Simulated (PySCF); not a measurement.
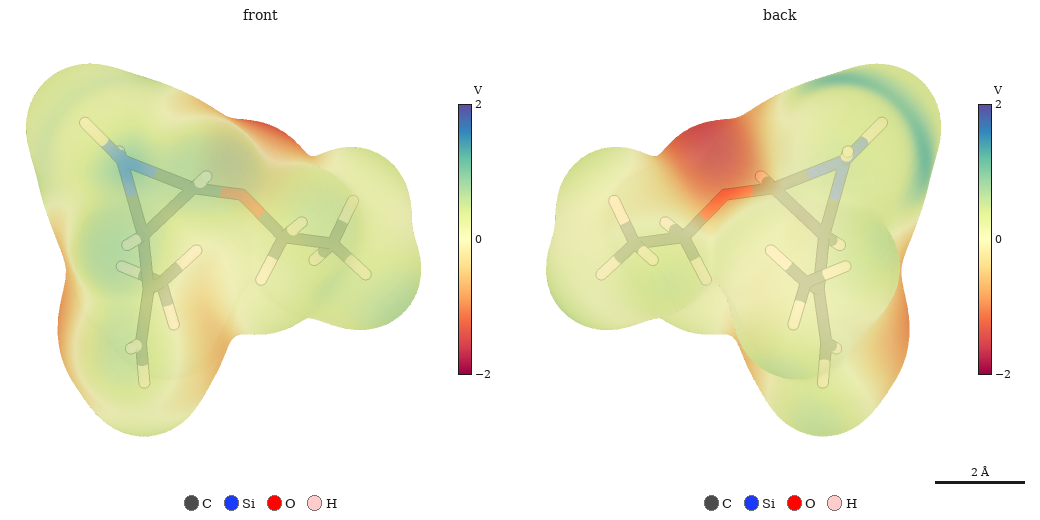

Figure. C7H14OSi. The electrostatic potential painted on the density surface at 0.002 e/bohr³, seen from the front and from behind; red is negative and blue positive.

Geometry: GFN2-xTB.

Theory: PySCF, PBE0/pcSseg-1, SCF density, gas phase, non-relativistic.

| atom | x (Å) | y (Å) | z (Å) |
| --- | --- | --- | --- |
| C | -1.9804 | -0.3483 | 1.7101 |
| C | -1.4762 | -0.1249 | 0.4999 |
| C | -1.3726 | -1.2225 | -0.5158 |
| C | -1.0354 | 1.2228 | 0.0973 |
| Si | -0.9784 | 1.8372 | -1.7021 |
| C | 0.3976 | 1.4730 | -0.4680 |
| O | 1.2376 | 0.3865 | -0.7038 |
| C | 1.8300 | -0.1293 | 0.4765 |
| C | 2.6470 | -1.3580 | 0.1150 |
| H | -2.0777 | 0.4348 | 2.4435 |
| H | -2.3142 | -1.3263 | 2.0133 |
| H | -1.5110 | -2.1952 | -0.0496 |
| H | -0.4054 | -1.1957 | -1.0115 |
| H | -2.1442 | -1.0919 | -1.2753 |
| H | -1.2947 | 1.9688 | 0.8451 |
| H | -1.3225 | 3.2302 | -1.9302 |
| H | -1.1790 | 0.8973 | -2.7846 |
| H | 0.9162 | 2.2863 | 0.0467 |
| H | 2.4745 | 0.6428 | 0.9266 |
| H | 1.0479 | -0.3874 | 1.2041 |
| H | 3.1486 | -1.7430 | 0.9983 |
| H | 1.9987 | -2.1306 | -0.2896 |
| H | 3.3889 | -1.0997 | -0.6359 |

**Which sites attract a positive test charge, and which a negative one?**

A positive charge is drawn to the negative regions and a negative charge to the positive ones. The most negative region (about −1.5 V) lies over O7, the most positive (about +1.1 V) over Si5. O7 is a likely acceptor of a hydrogen bond.

**What dipole moment does the calculation give?**

Its dipole moment is 0.53 D.

Run time: the PBE0/pcSseg-1 NMR shielding run behind this (23 atoms in its input) took 2.6 min of wall time on one thread of Intel Xeon at 2.5 GHz, with a peak memory of 1 GiB. The host was shared, so the time is rough.
